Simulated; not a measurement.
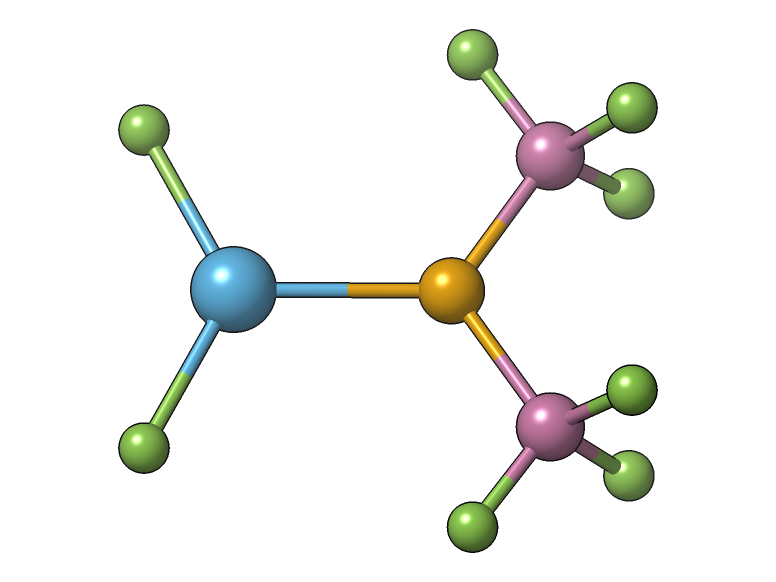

A ball-and-stick model of a molecule. Colours: aluminium blue, nitrogen orange, carbon pink, hydrogen green.

Description:

Formula C2H8AlN. This geometry has C2v symmetry. Coordination: 1 Al trigonal planar; 1 N trigonal planar; 2 C tetrahedral.

More results for the same structure follow; atom numbers are the same in all pictures, views and colours differ. The geometry was computed by an optimisation with PBE0-D4/def2-TZVP.

Geometry

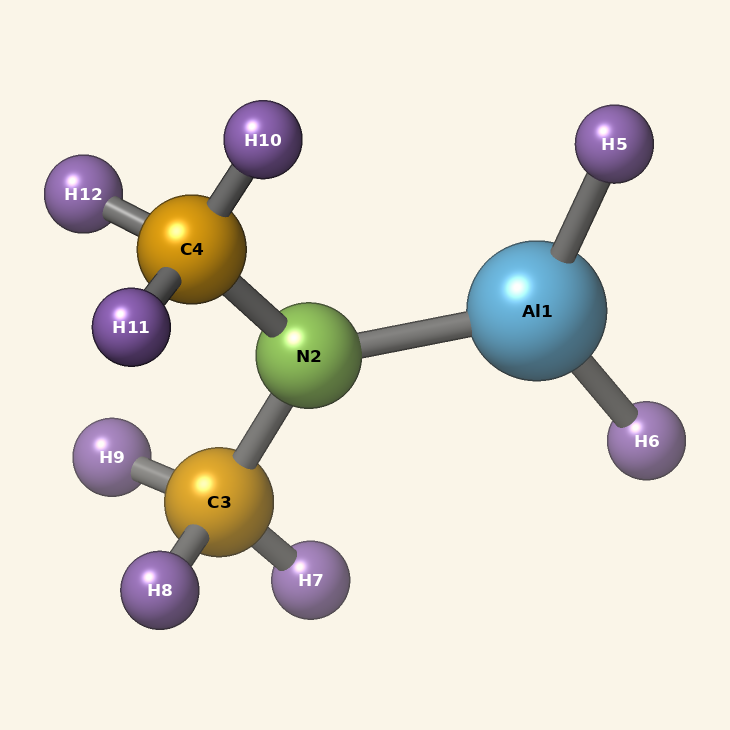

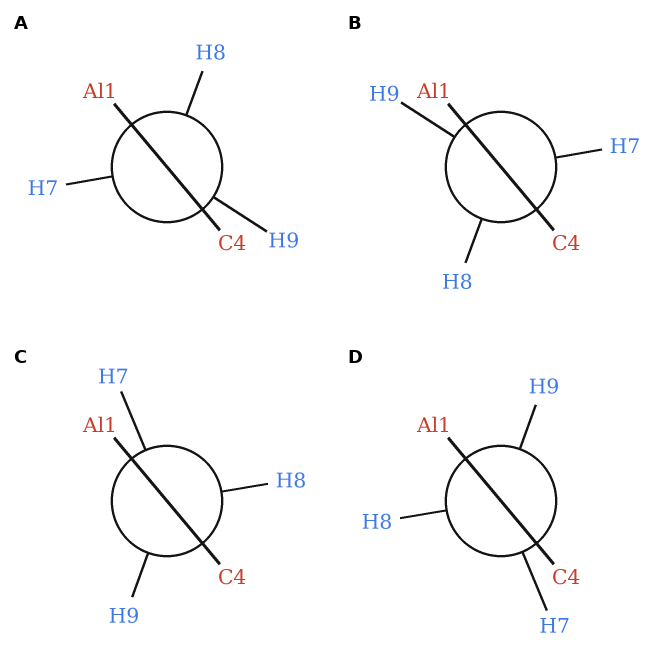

Atoms fade into the background with distance from the viewer. Bonds that would overlap in a projection are set slightly apart.

> Which Newman projection shows the view along N2–C3, with N2 in front?

C. The torsion angle Al1–N2–C3–H7 is 0°, synperiplanar (eclipsed).

Charges

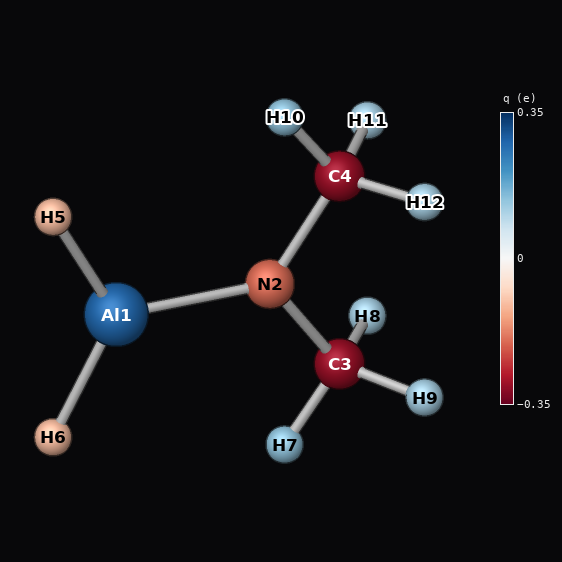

Atoms are coloured by their Mulliken charges. Method: RKS PBE0-D4/def2-TZVP.

> Which atom carries the highest charge (most positive or least negative)?

Al1 (0.28 e).

> And the lowest?

C3, C4 (−0.30 e).

List the Mulliken charges.

| atom | value (e) |
| --- | --- |
| Al1 | 0.28 |
| N2 | −0.19 |
| C3 | −0.30 |
| C4 | −0.30 |
| H5 | −0.11 |
| H6 | −0.11 |
| H7 | 0.14 |
| H8 | 0.12 |
| H9 | 0.12 |
| H10 | 0.14 |
| H11 | 0.12 |
| H12 | 0.12 |

Vibrations

Harmonic vibrations computed with RKS PBE0-D4/def2-TZVP at a stationary point of the same level.

> How many vibrational modes are there, and where do they lie?

30 modes: 211, 216, 242, 278, 301, 356, 539, 585, 644, 771, 1032, 1089, 1116, 1169, 1224, 1316, 1439, 1465, 1470, 1479, 1498, 1518, 1929, 1937, 2980, 2985, 3018, 3027, 3108, 3110 cm⁻¹.

Electronic properties

Level of theory: RKS PBE0-D4/def2-TZVPP.

What does the calculation give?

- HOMO energy (Kohn–Sham orbital): −6.47 eV
- LUMO energy (Kohn–Sham orbital): −0.76 eV
- HOMO–LUMO gap: 5.72 eV
- dispersion correction: −17.6 kJ/mol

Mulliken values depend strongly on the basis set and can even reverse the polarity of a bond.

Wall times with 12 atoms in the input: PBE0-D4/def2-TZVPP, 3.3 s; PBE0-D4/def2-TZVP relaxation, 14 s; PBE0-D4/def2-TZVP vibrational analysis, 77 s. They ran on 4 threads of Arm Neoverse V1. Launch command: `dft run in.yaml --threads 4 --pin off --events-out ev --progress --plain --max-ram 9574MiB`. Each time covers all that its run computed. The hosts were shared, so the times are rough. The program was a development build.
